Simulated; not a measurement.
# States layer by layer in Sc/Pt(100)

The density of states of Sc/Pt(100), projected onto the atoms of each layer (PBE, 6 × 6 k-points in the plane). Symbols along the top name the layers, the dashed line is the Fermi level. The brightest or darkest 1 % of values share one colour.

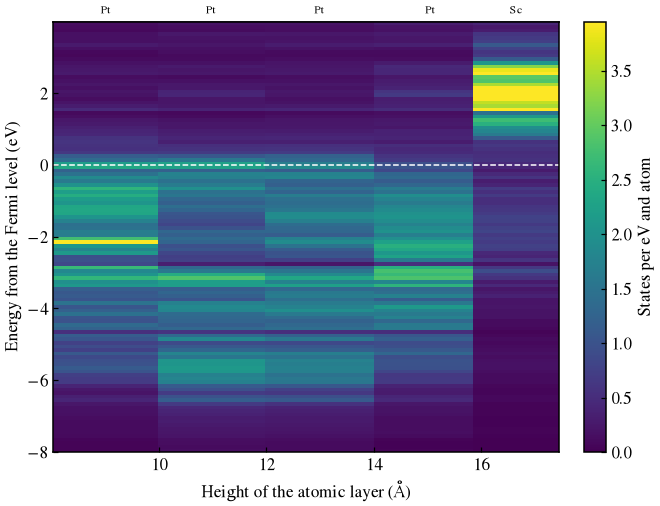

Within 1 eV of the Fermi level the Pt layer at 9.0 Å has the most states, 1.42 per eV and atom, and the Sc layer at 16.6 Å (one atom a cell, where full layers have four) the fewest, 0.66. There is one Sc atom to 30.7 Å² of surface. Sc sits on the upper face alone, in hollows; whether it would rather sit elsewhere isn't told here. The lower face is bare. Spin–orbit coupling is left out.

Unless a measurement is named, the values are calculated.

Run time: 5.5 min on 4 threads of Intel Xeon Platinum 8259CL at 2.50GHz (Skylake/Cascade Lake), shared host (relaxation of atoms and DOS, PBE, ScPt16, 17 atoms, k-mesh 6×6×1, cutoff 420 eV).
